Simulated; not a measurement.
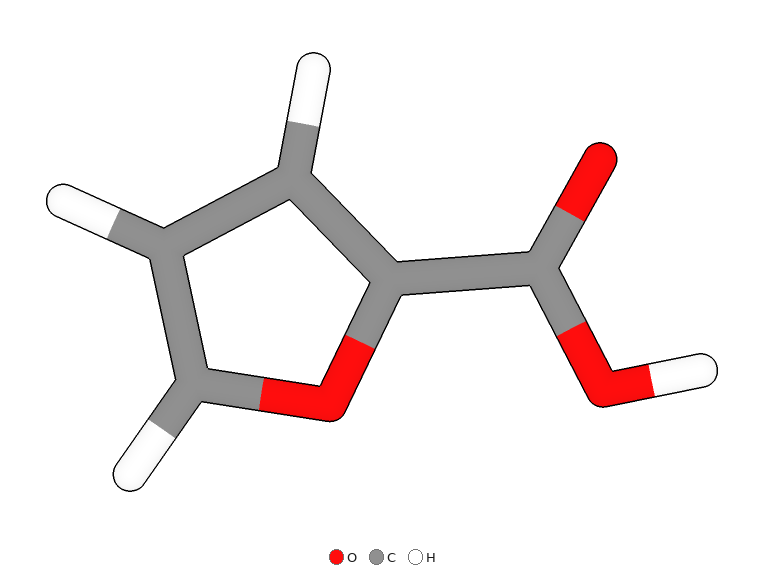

The picture shows the input geometry.

Input file:

```yaml
crystal:
  periodic: [false, false, false]
  atoms:
    - {symbol: O, position_ang: [2.395061, -0.388263, 1.043246]}
    - {symbol: C, position_ang: [1.208623, -0.321072, 1.240722]}
    - {symbol: O, position_ang: [0.649253, -0.481915, 2.448976]}
    - {symbol: C, position_ang: [0.234563, -0.056533, 0.190745]}
    - {symbol: C, position_ang: [0.425827, 0.157068, -1.139943]}
    - {symbol: C, position_ang: [-0.861250, 0.362607, -1.694344]}
    - {symbol: C, position_ang: [-1.732483, 0.257695, -0.656418]}
    - {symbol: O, position_ang: [-1.085794, 0.004360, 0.490578]}
    - {symbol: H, position_ang: [1.379406, -0.649786, 3.060530]}
    - {symbol: H, position_ang: [1.380667, 0.161959, -1.639841]}
    - {symbol: H, position_ang: [-1.111705, 0.561728, -2.723653]}
    - {symbol: H, position_ang: [-2.805170, 0.337153, -0.586800]}
basis:
  gaussian: {orbitals: "6-31G*"}
hamiltonian: {xc: {name: PBE}}
md: {timestep: 1 fs, n_steps: 30, ensemble: nvt_nose_hoover, temperature: 500, initial_velocities: maxwell_boltzmann, seed: 460}
```

It was started with:

```sh
dft run in.yaml --threads 2 --pin off --events-out ev --progress --plain --max-ram 32768MiB --backend cpu
```

Result (its end):

```
mean field -11377.61744898 eV, -418.1197292240 hartree, gradient 2.0e-5 eV, S^2 0.000000; 1 other end points of the search recorded, 0 dependent functions left out
the calculation of the forces begins
reference -11377.61747251 eV, -418.1197300888 hartree; 29, 29 occupied and 99, 99 virtual orbitals, 1392 factors
md step    30: t =    30.00 fs  T =   294.5 K  F+E_penalty+E_count = -11377.61744898 eV  E_kin = 0.380666 eV  conserved = -11377.25174975 eV  (57 SCF iters)
Total energy: -11377.61747251 eV, -418.1197300888 hartree
Atom 0 at     2.444411    -0.426935     1.081290 Å, force    -0.707889     0.097446    -0.060754 eV/Å
Atom 1 at     1.221227    -0.322397     1.229558 Å, force     1.231957    -0.160080     0.364439 eV/Å
Atom 2 at     0.591285    -0.441489     2.426631 Å, force     0.983370    -0.310981     1.782855 eV/Å
Atom 3 at     0.268690    -0.059841     0.169069 Å, force    -0.279441     0.035724    -0.305644 eV/Å
Atom 4 at     0.425320     0.185243    -1.183934 Å, force    -0.764213     0.089034     0.364741 eV/Å
Atom 5 at    -0.902318     0.389682    -1.686246 Å, force     1.146045     0.083574    -0.934681 eV/Å
Atom 6 at    -1.733882     0.302323    -0.618968 Å, force    -0.239762    -1.197329    -0.027906 eV/Å
Atom 7 at    -1.074526    -0.043371     0.496775 Å, force     1.113542     0.343775     0.789081 eV/Å
Atom 8 at     1.313239    -0.606024     3.151211 Å, force    -1.151695     0.293147    -1.626634 eV/Å
Atom 9 at     1.352076     0.194389    -1.730865 Å, force     0.406609     0.041546    -0.171173 eV/Å
Atom 10 at    -1.183004     0.469540    -2.733889 Å, force    -0.067645     0.252955    -0.026196 eV/Å
Atom 11 at    -2.725967    -0.052013    -0.551013 Å, force    -1.670878     0.431190    -0.148128 eV/Å
Dipole moment:    -0.360943    -0.002468    -0.141996 e Å
```

The run converged.

Timing: the run behind this (12 atoms in its input) needed 66 s of wall time on 2 threads of AMD EPYC 7R13. The host was shared, so the time is rough. The program was a development build.
